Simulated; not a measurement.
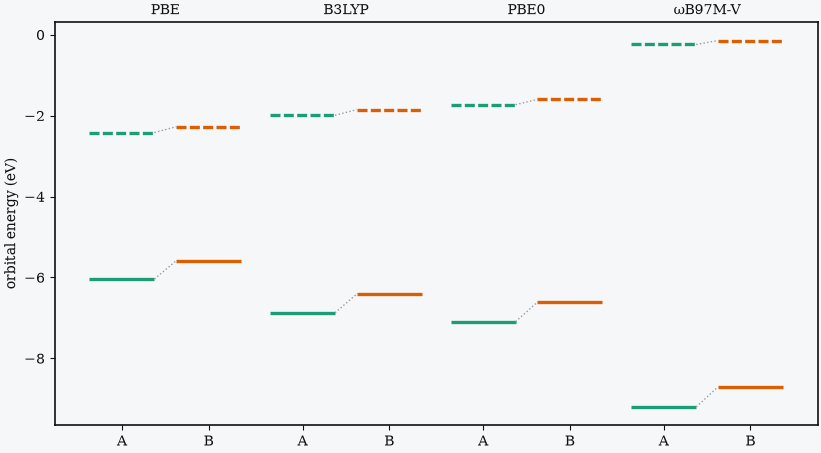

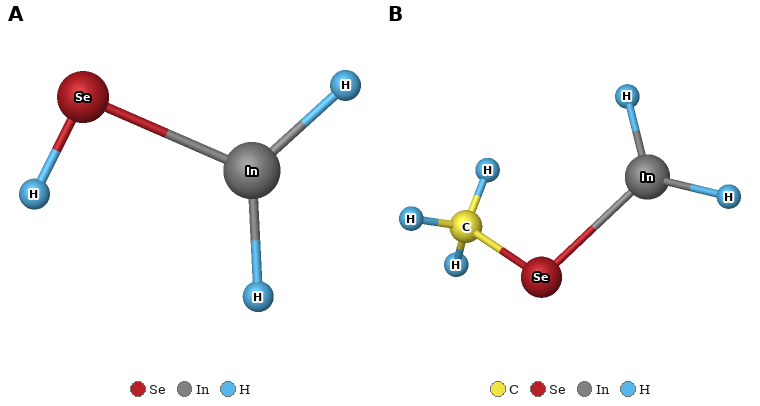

One change: A, InH₃Se (SMILES [SeH][InH2]), becomes B, CH₅InSe (SMILES C[Se][InH2]). H on Se is replaced by CH₃. HOMO (solid) and LUMO (dashed) computed in def2-TZVPP at PBE0-D4/def2-TZVP geometries, both minima by their frequencies, gas phase.

What does the change do to HOMO and LUMO?

Answer. PBE: the HOMO rises by 0.45 eV, the LUMO rises by 0.15 eV, and the separation goes from 3.62 to 3.31 eV. B3LYP: the HOMO rises by 0.46 eV, the LUMO rises by 0.14 eV, and the separation goes from 4.88 to 4.56 eV. PBE0: the HOMO rises by 0.48 eV, the LUMO rises by 0.13 eV, and the separation goes from 5.36 to 5.01 eV. ωB97M-V: the HOMO rises by 0.49 eV, the LUMO rises by 0.10 eV, and the separation goes from 8.96 to 8.56 eV.

Do the functionals agree on the effect?

Answer. They agree on the direction for both levels; the HOMO shift lies between 0.45 and 0.49 eV and the LUMO shift between 0.10 and 0.15 eV, while the separations themselves differ by up to 5.3 eV between functionals.

Known limits of this run: core potentials past krypton; spin-orbit coupling is left out, and with In it can shift these values.
